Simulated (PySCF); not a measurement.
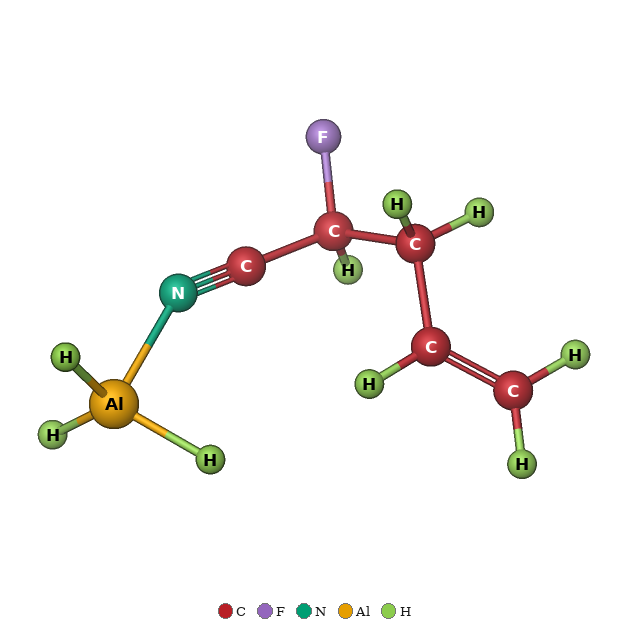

The computed structure is the end point of a GFN2-xTB optimisation. No frequency run is at hand to confirm it as a minimum. Level of theory: CAM-B3LYP/def2-SVPD, gas phase (PySCF 2.14.0). Excitations: vertical, linear response.

Question: What is the dipole moment?

Answer: 6.35 D.

Question: What is the HOMO–LUMO gap?

Answer: 7.96 eV.

Question: Estimate the lowest vertical singlet excitation.

Answer: 5.11 eV.

Question: Give the brightest of the 8 lowest singlets at this level.

Answer: 6.16 eV.

The geometry is semi-empirical. Around Al such bond lengths and angles can be off by a tenth of an ångström or more and by several degrees, and values that hang on the shape move with them.

Cost: the TDDFT CAM-B3LYP/def2-SVPD run behind this (17 atoms in its input) needed 2.2 min of wall time on one thread of Intel Xeon at 2.5 GHz, with a peak memory of 1 GiB. The host was shared with other jobs, which can slow a run.
